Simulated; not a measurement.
Input file:

```
crystal:
  periodic: [false, false, false]
  atoms:
    - {symbol: Si, position_ang: [-0.781942, 0.485144, 0.829958]}
    - {symbol: Br, position_ang: [0.251219, -1.720205, -2.453193]}
    - {symbol: C, position_ang: [0.808494, 0.470340, 0.243086]}
    - {symbol: H, position_ang: [0.356078, -0.814763, -1.311013]}
    - {symbol: H, position_ang: [-1.839916, 1.402139, 0.377414]}
    - {symbol: Cl, position_ang: [-1.499871, -0.875109, 2.137754]}
    - {symbol: H, position_ang: [1.132063, 1.255135, -0.432711]}
    - {symbol: H, position_ang: [1.573976, -0.202679, 0.608803]}
basis:
  gaussian: {orbitals: def2-TZVPP}
hamiltonian: {xc: pbe0, dispersion: d4}
output: {orbitals: {seedname: orbitals}}
```

Launched as:

```sh
dft run in.yaml --threads 4 --pin off --events-out ev --progress --plain --max-ram 9574MiB
```

The product side of a reaction path; geometry: PBE0-D4/def2-TZVP.

The calculation used RKS PBE0-D4/def2-TZVPP.

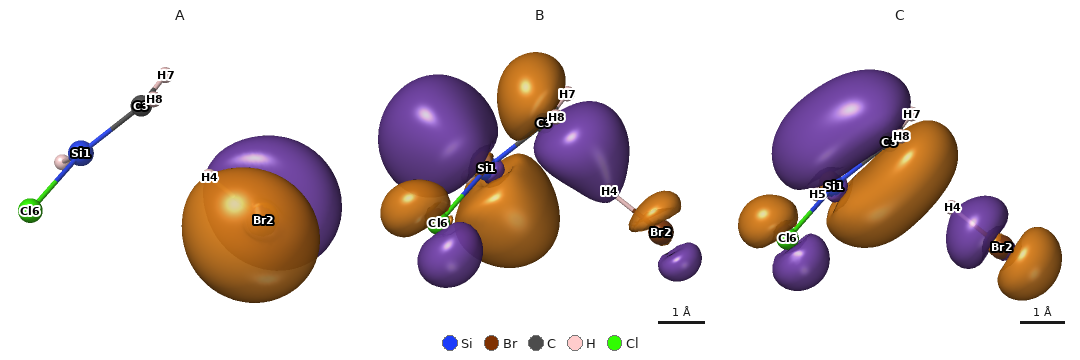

CH3ClSi···HBr. Three frontier orbitals at ±0.08 Å⁻³ᐟ² (orange and purple are the two phases), in no order.

Order the three orbitals by energy and name them.

Answer. A is the HOMO−1 (−8.09 eV). Its weight (Hirshfeld) is mainly on Br2 (about 95 %); largely a lone pair of Br2. C is the HOMO (−7.19 eV). By Hirshfeld shares it lies mainly on C3 (about 45 %), Si1 (about 30 %), Br2 (about 10 %) and Cl6 (about 5 %); π-bonding across C3–Si1. B is the LUMO (−1.81 eV). By Hirshfeld shares it lies mainly on Si1 (about 55 %), C3 (about 20 %) and Cl6 (about 10 %).

What is the HOMO–LUMO gap?

Answer. 5.38 eV between the orbital energies.

Cost: a run of the PBE0-D4/def2-TZVPP calculation behind this (8 atoms in its input) needed 2.5 s of wall time on 4 threads of Intel Xeon Platinum 8488C. The host was shared, and the program was a development build.
